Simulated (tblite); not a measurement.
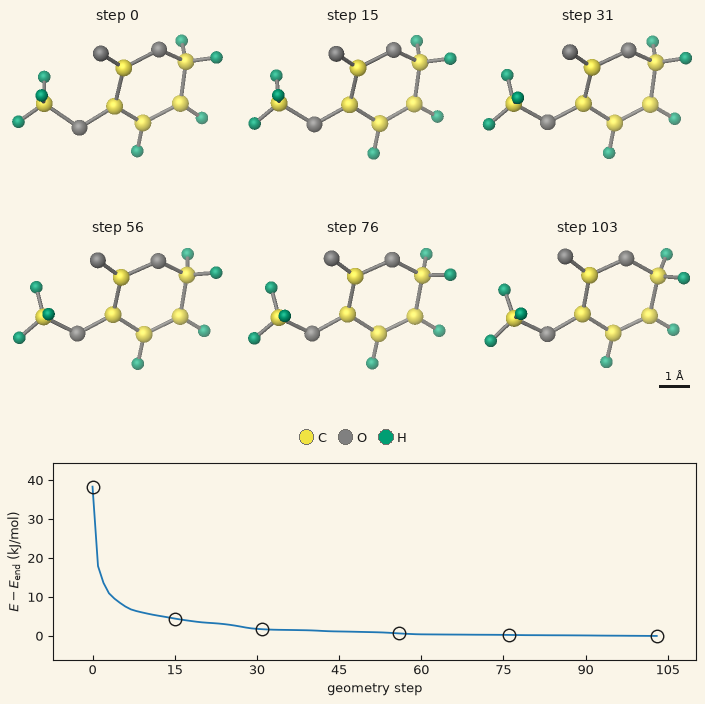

Frames of a relaxation of C6H7O3 (multiplicity 2), marked on the history of the run. Style: ball-and-stick. Shown at a tilt.

These are results of GFN2-xTB geometry optimisation, gas phase (tblite 0.8.0), not measurements. 

### Describe the path.

An O atom moves most after the best rigid fit: 0.60 Å. By element the largest moves are O 0.60 Å, H 0.53 Å, C 0.38 Å. Near-neighbour distances that change, for instance: C–C 1.434 → 1.350 Å, C–C 1.347 → 1.412 Å, C–C 1.501 → 1.452 Å, C–O 1.385 → 1.348 Å. Among the angles between lasting bonds that change: C–O–C 114.8° → 121.4°, C–C–H 121.0° → 116.8°, C–C–H 117.9° → 121.8°. Among other motions, torsion angles change about C–O by about 35°, C–O by about 20°. Over 103 geometry steps the energy falls by 38.4 kJ/mol. The run took 0.62 s on 1 thread of Arm Neoverse V1, on a shared host. From step 0 to 15: an O atom moves most (0.17 Å), energy −33.9 kJ/mol. From step 15 to 31: an O atom moves most (0.21 Å), energy −2.74 kJ/mol. From step 31 to 56: an O atom moves most (0.23 Å), energy −1.08 kJ/mol. From step 56 to 76: an H atom moves most (0.13 Å), energy −0.39 kJ/mol. From step 76 to 103: H atoms move most (0.19 Å), energy −0.26 kJ/mol.

| step | E − E(0), kJ/mol |
| --- | --- |
| 0 | 0.00 |
| 1 | -20.40 |
| 2 | -24.72 |
| 3 | -27.39 |
| 4 | -28.77 |
| 5 | -29.84 |
| 6 | -30.80 |
| 7 | -31.53 |
| 8 | -31.96 |
| 9 | -32.30 |
| 10 | -32.61 |
| 15 | -33.89 |
| 20 | -34.86 |
| 25 | -35.48 |
| 30 | -36.54 |
| 34 | -36.78 |
| 39 | -36.89 |
| 44 | -37.17 |
| 49 | -37.32 |
| 54 | -37.53 |
| 59 | -37.91 |
| 64 | -37.98 |
| 69 | -38.03 |
| 74 | -38.07 |
| 79 | -38.15 |
| 83 | -38.18 |
| 88 | -38.21 |
| 93 | -38.27 |
| 98 | -38.31 |
| 103 | -38.35 |
